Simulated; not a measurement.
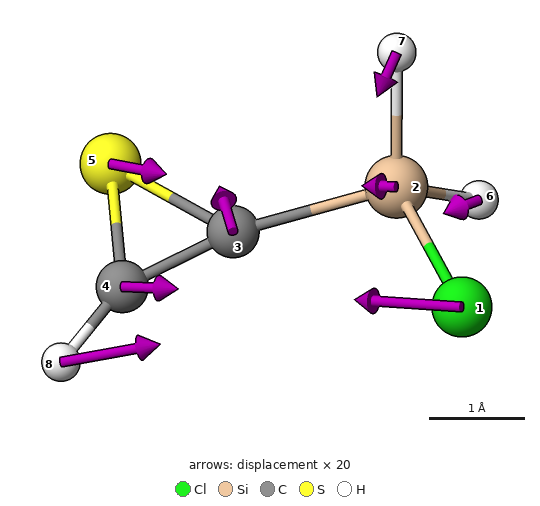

This is a relaxation of C$_{2}$H$_{3}$ClSSi. The starting structure is drawn; purple arrows show the displacements, 20 times their true length. The two geometries are superimposed by the best rigid fit.

Style: ball-and-stick. Shown from a free direction.

The start comes from PBE-D4/def2-SVP.

The calculation used an electronic-structure code, RKS PBE0-D4/def2-TZVP.

Input
```yaml
crystal:
  periodic: [false, false, false]
  atoms:
    - {symbol: Cl, position_ang: [-2.428518, 0.941572, 0.726050]}
    - {symbol: Si, position_ang: [-0.468832, 1.180920, 0.074215]}
    - {symbol: C, position_ang: [0.317347, -0.471095, -0.077569]}
    - {symbol: C, position_ang: [0.563352, -1.751286, -0.076403]}
    - {symbol: S, position_ang: [2.116827, -1.047265, -0.625615]}
    - {symbol: H, position_ang: [0.295485, 1.995495, 1.073724]}
    - {symbol: H, position_ang: [-0.465740, 1.848572, -1.267804]}
    - {symbol: H, position_ang: [0.162079, -2.753813, 0.117801]}
basis:
  gaussian: {orbitals: def2-TZVP}
hamiltonian: {xc: pbe0, dispersion: d4}
relax: {f_tol: 0.005, max_steps: 150}
```

Describe the change and its energy.

Answer. The energy falls by 1.49 kcal/mol in 9 geometry steps. Largest force component: 1.3 eV/Å at the start, 0.0016 eV/Å at the end. Cl1 moves most after the best rigid fit: 0.066 Å. Largest moves by element: Cl 0.066 Å, H 0.057 Å, C 0.037 Å, S 0.037 Å, Si 0.021 Å. Near-neighbour distances that change, for instance: C3–S5 1.967 → 1.901 Å, Cl1–Si2 2.079 → 2.048 Å, C3–C4 1.304 → 1.281 Å, Si2–H6 1.499 → 1.478 Å. Bond angles that change, for instance: Si2–C3–C4 164.7° → 161.2°, C3–C4–S5 77.1° → 74.6°, C4–C3–S5 62.6° → 64.9°. The run took of the order of 2.3 core-minutes on a shared host.

Hardware: 2 threads of Arm Neoverse V1. The machine was shared, and the program was a development build.
